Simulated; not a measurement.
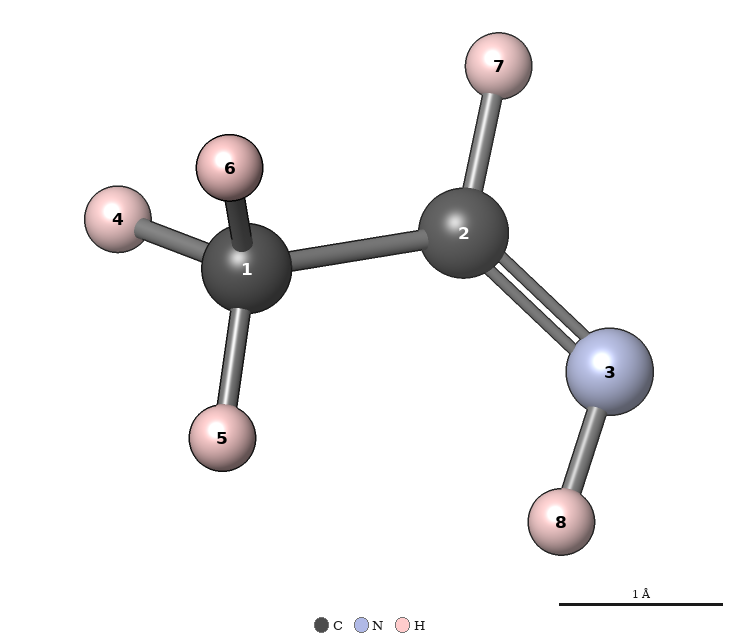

The atoms are numbered. The computed structure is the end point of a PBE0-D4/def2-TZVP optimisation. No frequency run is at hand to confirm it as a minimum.

What are the angles C2–C1–H5, C2–C1–H4, H4–C1–H6, H4–C1–H5, C1–C2–N3, C1–C2–H7, N3–C2–H7, C2–N3–H8?

| angle | degrees |
| --- | --- |
| C2–C1–H5 | 111.6 |
| C2–C1–H4 | 110.3 |
| H4–C1–H6 | 106.6 |
| H4–C1–H5 | 109.0 |
| C1–C2–N3 | 127.9 |
| C1–C2–H7 | 115.5 |
| N3–C2–H7 | 116.6 |
| C2–N3–H8 | 110.6 |

Cost: the PBE0-D4/def2-TZVP relaxation behind this (8 atoms in its input) took 35 s on 2 threads of Arm Neoverse V2. The host was shared with other jobs. The program was a development build.
